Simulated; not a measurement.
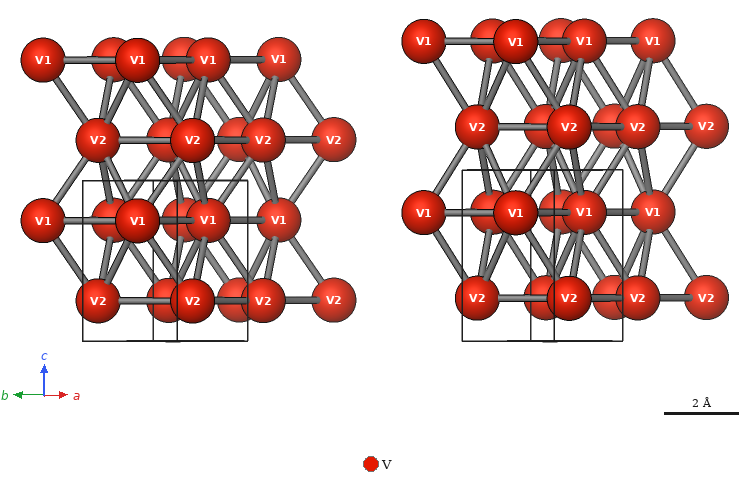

Two geometries of crystalline V (built on the hcp type) (coarse preliminary run), drawn at one scale. One is the start of a relaxation, the other its converged end. The picture is a ball-and-stick view of the cell of the calculation, repeated 3 × 2 × 2 with one cell outlined, seen from a free direction.

Theory: DFT PBE, scalar-relativistic, plane waves, PAW. Set-up: plane-wave cutoff 600 eV; k-point mesh 8 × 8 × 4; occupations gaussian; smearing width 0.05 eV; collinear spin; cell and atoms relaxed; force threshold 0.03 eV/Å; at most 60 steps.

Question: Which one is relaxed?

Answer: The right one is the relaxed one. After 4 accepted moves (6 points after the start) the energy has fallen by 32.7 meV per atom. All forces vanish by symmetry, so only the cell relaxes. Pressure: 0.74 GPa at the start and −0.22 GPa at the end. The line search rejected the trial step at point 2 of the run. At 1 point the geometry stayed and the basis and grid were re-selected for the new cell (energy shift of less than 0.05 meV per atom at most each time). The atoms keep their places relative to the cell (all moves are under 0.005 Å). The volume changes by +0.7 %, with a = b 2.690 → 2.614 Å (−2.8 %), c 4.394 → 4.688 Å (+6.7 %). Among the contacts that change: V1–V2 2.691 → 2.788 Å, V1–V1 2.690 → 2.614 Å. The space group stays P6_3/mmc (No. 194). The program noted that the starting moments weren't kept. The run took roughly 28 core-seconds on a shared host.
